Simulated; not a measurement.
Input file:

```
crystal:
  lattice:
    - [3.28802443, 0.0, 0.0]
    - [-1.64401221, 2.84751268, 0.0]
    - [0.0, 0.0, 5.38502486]
  atoms:
    - { symbol: Cu, position: [0.6666666667, 0.3333333333, 0.0] }
    - { symbol: Cu, position: [0.3333333333, 0.6666666667, 0.5] }
    - { symbol: O, position: [0.6666666667, 0.3333333333, 0.6252] }
    - { symbol: O, position: [0.3333333333, 0.6666666667, 0.1252] }
hamiltonian:
  xc: pbe
  pseudopotentials: { kind: paw }
kpoints:
  mp_grid: { grid: [8, 8, 4] }
scf:
  occupations: { method: fermi_dirac, width: 0.05 }
output:
  forces: true
  stress: true
  eigenvalues: true
  write_density: true
  write_potential: true
  elf: true
  volumetric_format: npy
relax:
  f_tol: 0.01
  max_steps: 40
```

Run with:

```sh
dft run input.yaml --threads 2 --pin off --max-ram 5632MiB --backend cpu --events-out ev --progress --plain --runs-dir out
```

Below, planes, directions and counts refer to the conventional cell (a = 3.29 Å, b = 3.29 Å, c = 5.39 Å, α = 90.00°, β = 90.00°, γ = 120.00°).

The fields are those of the run's last geometry, not of the input's.

Space group P6₃mc; a generated structure, not necessarily the stable one; built by placing these elements on a known structure type; computed pressure about −9 GPa in this cell.

Theory: Kohn-Sham DFT of a periodic cell, PBE, built-in PAW.

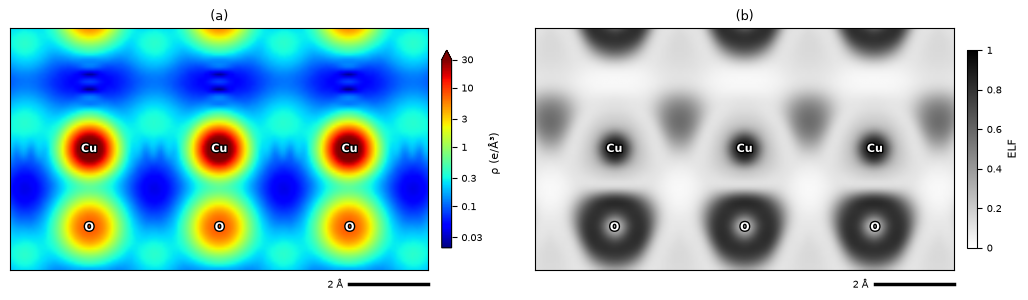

CuO. (a) valence pseudo-density; (b) electron localisation function on the (010) plane of the conventional cell.

**What does the map show?**

The plane passes through Cu and O nuclei. Atoms just off the plane (Cu, 0.9 Å away and O, 0.9 Å away) can leave unmarked features too. Cu–O (1.98 Å): ρ at the midpoint is about 0.59 e/Å³; the ELF peaks at about 0.85 in the valence shell of O, 0.6 Å from its nucleus, and is about 0.20 at the midpoint; no shared electron pair shows on this line. Between the atoms the lowest density in this plane is 0.02 e/Å³. The features right at Cu lie inside the PAW spheres, where the map follows smoothed inner orbitals and isn't to be read closely.

Run time: the PBE relaxation behind this (4 atoms in its input) took 8.3 s (wall time) on 2 threads of Intel Xeon Platinum 8223CL (Skylake/Cascade Lake), with a peak memory of 0.39 GiB. The host was shared, and the program was a development build.
